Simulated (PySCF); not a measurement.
# Geometry relaxation of C3H4F3N (charge +1)

The run: geometry relaxation of C3H4F3N, charge +1, multiplicity 2. Method and program: PBE0-D3(BJ)/def2-SVP geometry optimisation, gas phase (PySCF 2.14.0).

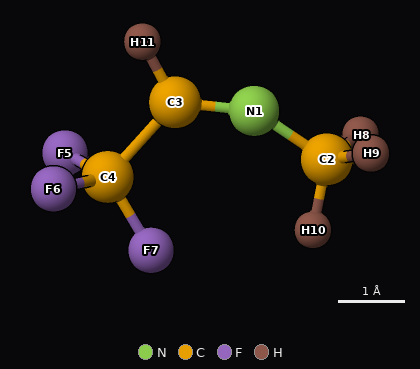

*The input geometry (ball-and-stick view, seen at a tilt; atoms are numbered from 1 in the order of the input).*

## Input
```
{"job": {"xc": "PBE0", "basis": "def2-SVP", "d3": "d3bj", "grid": 1, "kind": "geom"}, "charge": 1, "multiplicity": 2}
N     -0.144743     0.926624     0.493383
C     -0.861608     1.621734    -0.419184
C      0.766150     0.173736     0.792441
C      1.772142    -0.463602    -0.252199
F      1.587819    -1.765338    -0.272886
F      3.001918    -0.176316     0.107060
F      1.528648     0.038828    -1.453792
H     -1.860575     1.177130    -0.516421
H     -0.968998     2.662252    -0.078870
H     -0.386285     1.652679    -1.419863
H      0.975959    -0.142562     1.815298
```

The first line tells a small driver script what to run in PySCF; the rest is the geometry in Å.

Launched with:
```bash
OMP_NUM_THREADS=1 python <driver script> task.json out
```

## Output
```
step   0  E = -469.81257784  max force = 0.025253
step   1  E = -469.81605592  max force = 0.008409
step   2  E = -469.81625200  max force = 0.002507
step   3  E = -469.81633343  max force = 0.003648
step   4  E = -469.81641817  max force = 0.001340
step   5  E = -469.81642969  max force = 0.000538
step   6  E = -469.81643319  max force = 0.000317
optimisation converged
```

## Trajectory as extended XYZ (Å, eV, eV/Å), 7 frames, from step=0 to step=6
```
11
Properties=species:S:1:pos:R:3:forces:R:3 step=0 energy=-12784.25141
N    -0.1447    0.9266    0.4934    0.4753  -0.3359   0.1455
C    -0.8616    1.6217   -0.4192   -1.2986   0.9643  -0.5632
C     0.7661    0.1737    0.7924    1.2595  -0.9660  -0.0474
C     1.7721   -0.4636   -0.2522    0.1538  -0.0317  -0.7475
F     1.5878   -1.7653   -0.2729   -0.0948   0.4058   0.2652
F     3.0019   -0.1763    0.1071   -0.4785   0.0313   0.1801
F     1.5287    0.0388   -1.4538   -0.0416  -0.0298   0.2716
H    -1.8606    1.1771   -0.5164   -0.1960  -0.0730  -0.0799
H    -0.9690    2.6622   -0.0789   -0.0112   0.2427  -0.0012
H    -0.3863    1.6527   -1.4199    0.3125  -0.1637  -0.0474
H     0.9760   -0.1426    1.8153   -0.0805  -0.0442   0.6242
11
Properties=species:S:1:pos:R:3:forces:R:3 step=1 energy=-12784.34606
N    -0.1736    0.8279    0.4445   -0.0160  -0.0903   0.0703
C    -0.9566    1.5582   -0.4400    0.0102   0.1355  -0.1402
C     0.7673    0.1066    0.7739    0.1235   0.0306   0.0436
C     1.8498   -0.3802   -0.2544   -0.1082   0.2131   0.4324
F     1.9139   -1.6808   -0.1791    0.0369  -0.1033  -0.1098
F     2.9706    0.1764    0.1382    0.1481  -0.0482  -0.1338
F     1.5312    0.0162   -1.4645    0.0037  -0.0702  -0.0856
H    -1.9460    1.0916   -0.5486   -0.0652  -0.0497  -0.0118
H    -1.0498    2.5970   -0.0822   -0.0066   0.0300   0.0124
H    -0.4329    1.5734   -1.4235   -0.0644   0.0003   0.0089
H     0.9354   -0.1783    1.8331   -0.0622  -0.0478  -0.0864
11
Properties=species:S:1:pos:R:3:forces:R:3 step=2 energy=-12784.35139
N    -0.1744    0.8374    0.4338    0.1004  -0.0793  -0.1247
C    -0.9759    1.5666   -0.4413   -0.0293   0.0732  -0.0132
C     0.7758    0.1251    0.7620    0.0890  -0.0480   0.0857
C     1.8734   -0.3833   -0.2389    0.1102   0.1289  -0.0431
F     1.9209   -1.6862   -0.1650   -0.0550  -0.0714   0.1136
F     3.0116    0.1504    0.1384   -0.0921  -0.0261   0.0278
F     1.5754   -0.0064   -1.4615   -0.1081   0.0945  -0.0813
H    -1.9623    1.0857   -0.5392    0.0012  -0.0152   0.0021
H    -1.0791    2.6025   -0.0746    0.0029  -0.0115   0.0061
H    -0.4725    1.5950   -1.4337    0.0000  -0.0257   0.0010
H     0.9164   -0.1786    1.8175   -0.0192  -0.0195   0.0260
11
Properties=species:S:1:pos:R:3:forces:R:3 step=3 energy=-12784.35361
N    -0.1624    0.8334    0.4407   -0.0610   0.0309   0.0059
C    -0.9579    1.5527   -0.4516   -0.0343   0.0240   0.0577
C     0.7843    0.1278    0.7935    0.0101  -0.0069  -0.1189
C     1.8580   -0.3624   -0.2345    0.1876  -0.0081   0.0033
F     1.8984   -1.6682   -0.1789   -0.0229  -0.0487   0.0658
F     3.0103    0.1582    0.1160   -0.1157  -0.0219  -0.0001
F     1.5226    0.0327   -1.4438   -0.0043   0.0491  -0.0467
H    -1.9427    1.0660   -0.5500    0.0303   0.0073   0.0078
H    -1.0663    2.5928   -0.0974    0.0064  -0.0281   0.0036
H    -0.4503    1.5677   -1.4415    0.0137  -0.0233   0.0027
H     0.9153   -0.1926    1.8448   -0.0099   0.0257   0.0189
11
Properties=species:S:1:pos:R:3:forces:R:3 step=4 energy=-12784.35591
N    -0.1647    0.8354    0.4301    0.0126  -0.0185  -0.0395
C    -0.9690    1.5593   -0.4486   -0.0075   0.0157   0.0275
C     0.7843    0.1282    0.7730   -0.0314   0.0111   0.0311
C     1.8707   -0.3711   -0.2364    0.0008   0.0689   0.0415
F     1.9045   -1.6765   -0.1601    0.0117  -0.0073  -0.0295
F     3.0133    0.1533    0.1345   -0.0255  -0.0309  -0.0434
F     1.5536    0.0186   -1.4533    0.0317  -0.0303   0.0101
H    -1.9541    1.0733   -0.5388    0.0044   0.0022  -0.0013
H    -1.0722    2.5968   -0.0874    0.0019  -0.0072  -0.0028
H    -0.4697    1.5763   -1.4428    0.0007  -0.0097  -0.0052
H     0.9125   -0.1857    1.8272    0.0006   0.0060   0.0116
11
Properties=species:S:1:pos:R:3:forces:R:3 step=5 energy=-12784.35623
N    -0.1648    0.8357    0.4290    0.0011  -0.0189  -0.0244
C    -0.9698    1.5588   -0.4495    0.0047   0.0102   0.0165
C     0.7831    0.1288    0.7748   -0.0002   0.0096   0.0074
C     1.8711   -0.3698   -0.2347    0.0277   0.0177  -0.0001
F     1.9058   -1.6756   -0.1615   -0.0082  -0.0147   0.0025
F     3.0144    0.1524    0.1340   -0.0091  -0.0027   0.0013
F     1.5574    0.0185   -1.4527   -0.0133   0.0006   0.0055
H    -1.9557    1.0743   -0.5364   -0.0029  -0.0012  -0.0013
H    -1.0699    2.5972   -0.0909    0.0014   0.0006  -0.0026
H    -0.4722    1.5709   -1.4448   -0.0033  -0.0048  -0.0051
H     0.9100   -0.1831    1.8300    0.0023   0.0036   0.0002
11
Properties=species:S:1:pos:R:3:forces:R:3 step=6 energy=-12784.35632
N    -0.1637    0.8359    0.4268   -0.0071  -0.0163  -0.0152
C    -0.9704    1.5578   -0.4511    0.0086   0.0050   0.0123
C     0.7838    0.1301    0.7755    0.0016   0.0127   0.0063
C     1.8727   -0.3687   -0.2326    0.0073  -0.0048  -0.0093
F     1.9047   -1.6750   -0.1609   -0.0019  -0.0026   0.0075
F     3.0165    0.1512    0.1360   -0.0025  -0.0017   0.0058
F     1.5589    0.0206   -1.4503   -0.0056   0.0047  -0.0030
H    -1.9575    1.0747   -0.5331   -0.0019  -0.0005   0.0004
H    -1.0673    2.5976   -0.0956    0.0016   0.0013  -0.0027
H    -0.4769    1.5649   -1.4486   -0.0033  -0.0028  -0.0026
H     0.9085   -0.1811    1.8312    0.0031   0.0049   0.0005
```

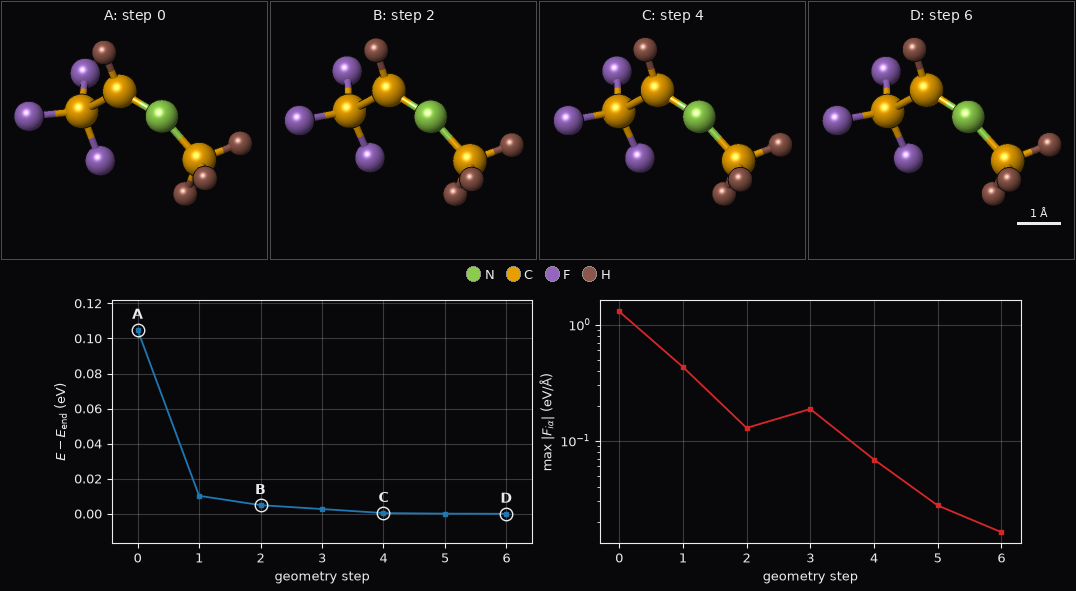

*Frames of the relaxation (ball-and-stick view, seen at a tilt) above the curves, on which the letters mark them (steps are counted from 0).*

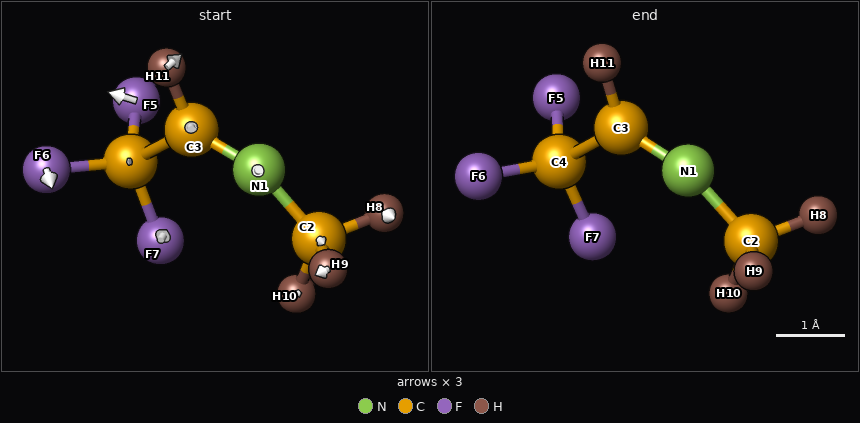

*Before (left) and after (right) the relaxation, at one scale (ball-and-stick view, seen at a tilt). The white arrows give the displacements, magnified 3 times.*

The energy falls by 0.105 eV in 6 geometry steps. Largest force component: 1.3 eV/Å at the start, 0.016 eV/Å at the end. The largest move after the best rigid fit is that of F5, 0.16 Å. Largest moves by element: F 0.16 Å, H 0.12 Å, C 0.07 Å, N 0.07 Å. Distances before and after: N1–C2 1.353 → 1.394 Å, C3–C4 1.584 → 1.566 Å, C3–H11 1.091 → 1.108 Å, N1–C3 1.219 → 1.232 Å. Among the angles that change: C2–N1–C3 151.5° → 157.0°, N1–C2–H10 113.3° → 108.1°, C4–C3–H11 112.3° → 116.5°. (Atoms are counted from 1 in the order of the input.)

## Results in brief

- outcome: converged
- total energy: −469.816433 hartree
- ⟨S²⟩: 0.761
- point group: C1
- hardware: 1 CPU thread, shared host
- wall time: 55 s
- peak memory: 0.51 GiB

Hardware used: one thread of Arm Neoverse V1. The machine was shared with other jobs.
